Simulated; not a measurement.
# Band structure of WTe₂

Two layers of WTe₂; a = 3.505 Å in the plane. The plot shows bands calculated with the PBE functional (a plane-wave cutoff of 420 eV and 6 × 6 × 1 k-points). Dots are the computed points. Zero is the top of the valence band.

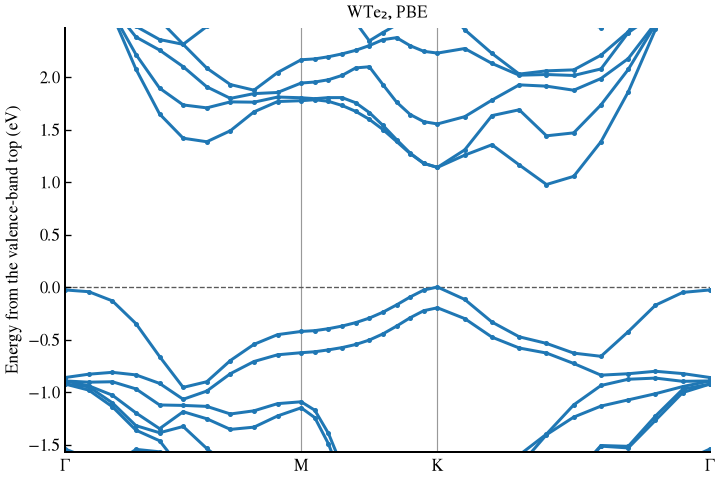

Along this path the valence-band top lies at K and the conduction-band bottom between K and Γ (about 40 % of the way from K). That makes an indirect gap of 0.98 eV. Vertical transitions start at 1.14 eV, at K. Gaps from PBE tend to fall short of measured ones, often by a third or more. Spin–orbit coupling is left out.

Run time: 4 s on 8 threads of Intel Xeon at 2.80GHz (Skylake/Cascade Lake), shared host (SCF and bands, PBE, Te2W, 6 atoms, k-mesh 6×6×1, cutoff 420 eV).
